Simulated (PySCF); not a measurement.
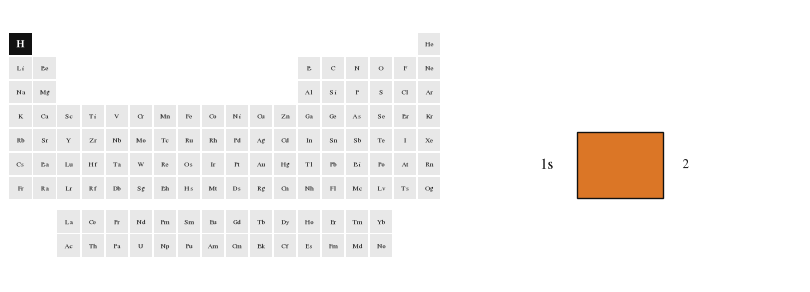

*Left, the place of hydrogen in the periodic table; right, the outer shells of the nominal configuration: a box for each of the 2l + 1 orbitals, shaded by the share of the shell that is filled, with the electron count at the right.*

# H⁻: atomic calculation

System: H⁻, configuration 1s2, multiplicity 1.
Method: unrestricted HF, aug-cc-pVTZ-DK, spin-free X2C-1e, Gaussian nucleus (PySCF).

**The input**
```python
from pyscf import gto, scf, dft, mp, cc
import basis_set_exchange as bse
mol = gto.M(atom="H 0 0 0", charge=-1, spin=0, symmetry="D2h",
            basis=gto.basis.parse(bse.get_basis("aug-cc-pVTZ-DK", elements=["H"], fmt="nwchem")),
            nucmod="G")
mf = scf.UHF(mol).sfx2c1e()
mf.irrep_nelec = {'Ag': (1, 1)}
mf.kernel()
```

The script is an equivalent of what the driver set up; the driver started from orbitals of its own, so the log can be shorter than this script's would be, and it computed the properties (radii, ⟨L²⟩, response) afterwards. It held the occupations shell by shell, which the script's counts by irreducible representation don't always enforce.

**Log (extracts)**
```
damping factor = 0
level_shift factor = 0
DIIS = <class 'pyscf.scf.diis.CDIIS'>
diis_start_cycle = 1
diis_space = 10
diis_damp = 0
SCF conv_tol = 1e-09
SCF conv_tol_grad = None
number electrons alpha = 1  beta = 1
cycle= 1 E= -0.487642521145785  delta_E= -4.91e-14  |g|= 1.4e-08  |ddm|= 5.36e-07
converged SCF energy = -0.487642521145785  <S^2> = -2.6645353e-15  2S+1 = 1
```

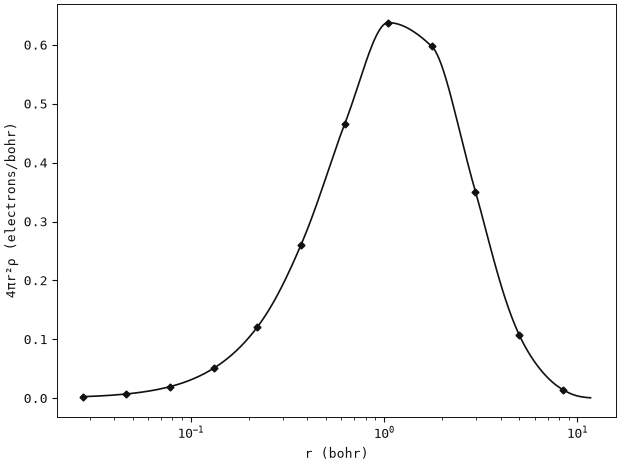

*Spherically averaged radial density 4πr²ρ of the mean field; markers are the stored points, which are sparse, and the line is a monotone interpolation between them.*

The largest stored value is 0.638 electrons/bohr at r = 1.0 bohr. Root-mean-square radii of the shells: 1s 3.03 bohr.

**Key numbers**

- outcome: converged
- total energy: −0.487643 hartree
- SCF iterations: 1
- hardware: 1 CPU thread, shared host
